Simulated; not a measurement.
System: MnAl2B3.

```
Mn Al B
1.0
     9.74826    0.00000    0.00000
     0.00000    7.67704    0.00000
     0.00000    0.00000    2.97339
Mn Al B
4 8 12
Cartesian
  0.0000 6.5736 0.7433
  4.8741 2.7351 0.7433
  0.0000 1.1034 2.2300
  4.8741 4.9419 2.2300
  1.5741 5.0080 2.2300
  6.4482 1.1695 2.2300
  1.5741 2.6690 0.7433
  6.4482 6.5075 0.7433
  3.3001 1.1695 2.2300
  8.1742 5.0080 2.2300
  3.3001 6.5075 0.7433
  8.1742 2.6690 0.7433
  3.3141 4.2928 0.7433
  8.1882 0.4543 0.7433
  3.3141 3.3842 2.2300
  8.1882 7.2227 2.2300
  0.0000 4.3183 0.7433
  4.8741 0.4798 0.7433
  0.0000 3.3587 2.2300
  4.8741 7.1972 2.2300
  1.5600 7.2227 2.2300
  6.4341 3.3842 2.2300
  1.5600 0.4543 0.7433
  6.4341 4.2928 0.7433
```

Space group Cmcm; a generated structure, not necessarily the stable one; spin-polarised.

Level of theory: DFT PBE, scalar-relativistic, plane waves, PAW.

Q: What can the converged valence pseudo-density, electron localisation function and spin density tell about the bonding?

A: Mn–B (2.20 Å): the density is about 0.46 e/Å³ at the midpoint; the ELF peaks at about 0.60 in the valence shell of B, 0.8 Å from its nucleus, and is about 0.25 at the midpoint.
Al–B (2.21 Å): the density is about 0.4 e/Å³ at the midpoint; the ELF peaks at about 0.80 between the atoms.
Mn–B (2.26 Å): the density is about 0.46 e/Å³ at the midpoint; the ELF peaks at about 0.80 in the valence shell of B, 0.8 Å from its nucleus, and is about 0.40 at the midpoint.
Al–B (2.28 Å): the density is about 0.36 e/Å³ at the midpoint; the ELF peaks at about 0.65 in the valence shell of B, 0.9 Å from its nucleus, and is about 0.60 at the midpoint.
The largest spin moments sit on Mn: +0.9 μB (×4) in one cell of 24 atoms: parallel main moments (a ferromagnetic arrangement) in this solution. The cell of the calculation (12 atoms) carries 2.0 μB of net spin moment.

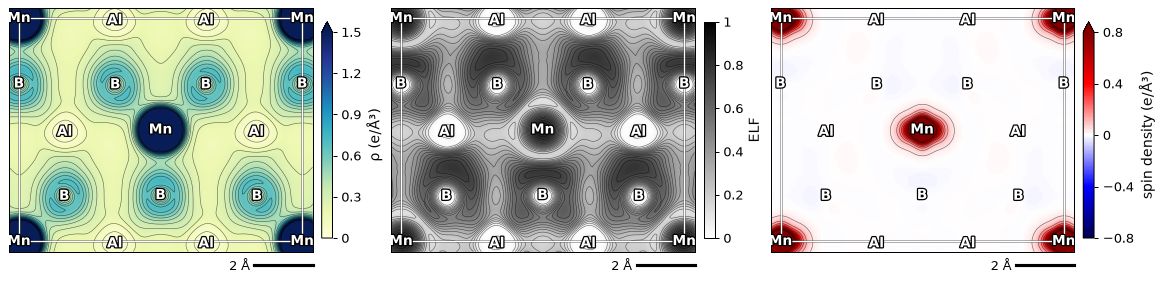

Computed valence pseudo-density, electron localisation function and spin density on the (001) plane of the conventional cell, in this order. 

Core electrons are frozen (PAW), and the valence fields are smoothed inside the atomic spheres.

Timing: the PBE cell relaxation behind this (12 atoms in its input) took 3.6 min of wall time on one thread of Intel Xeon 6975P-C (Granite Rapids), with a peak memory of 0.86 GiB. Launch command: `dft run input.yaml --threads 1 --pin off --max-ram 2560MiB --backend cpu --events-out ev --progress --plain --runs-dir out`. The host was shared with other jobs. The program was a development build.
